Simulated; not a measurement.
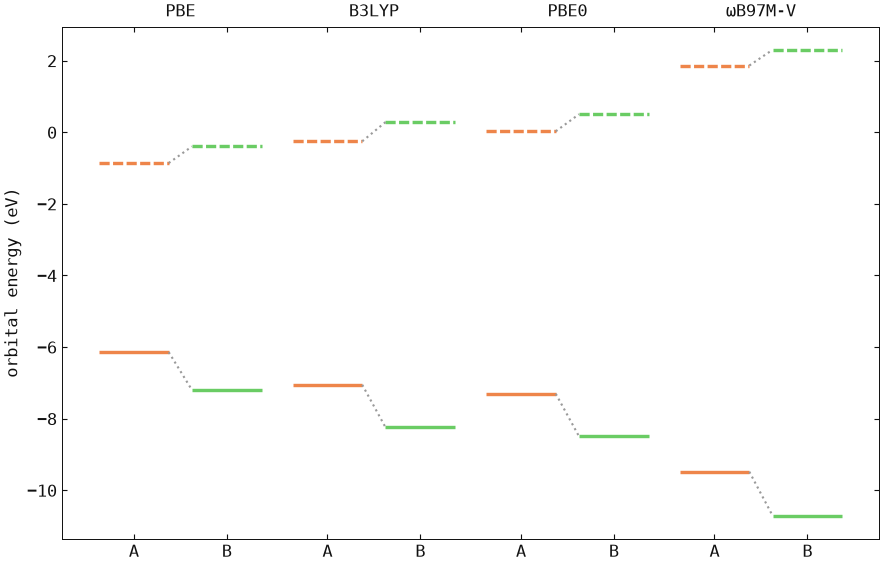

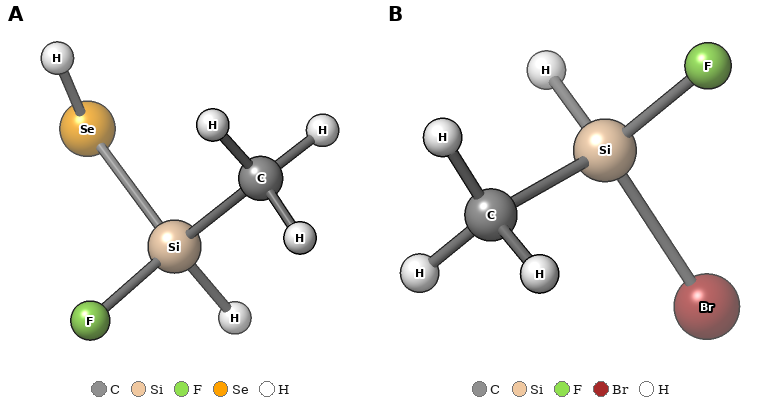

One change: A, CH₅FSeSi (SMILES C[Si@@H](F)[SeH]), becomes B, CH₄BrFSi (SMILES C[Si@@H](F)Br). SeH on Si is replaced by Br. HOMO (solid) and LUMO (dashed) computed in def2-TZVPP at PBE0-D4/def2-TZVP geometries, both minima by their frequencies, gas phase. Empty levels above zero depend strongly on the basis.

What does the change do to HOMO and LUMO?

Answer. PBE: the HOMO falls by 1.06 eV, the LUMO rises by 0.46 eV, and the separation goes from 5.28 to 6.80 eV. B3LYP: the HOMO falls by 1.19 eV, the LUMO rises by 0.54 eV, and the separation goes from 6.80 to 8.52 eV. PBE0: the HOMO falls by 1.19 eV, the LUMO rises by 0.48 eV, and the separation goes from 7.33 to 9.00 eV. ωB97M-V: the HOMO falls by 1.23 eV, the LUMO rises by 0.44 eV, and the separation goes from 11.35 to 13.01 eV.

Do the functionals agree on the effect?

Answer. They agree on the direction for both levels; the HOMO shift lies between −1.23 and −1.06 eV and the LUMO shift between 0.44 and 0.54 eV, while the separations themselves differ by up to 6.2 eV between functionals.
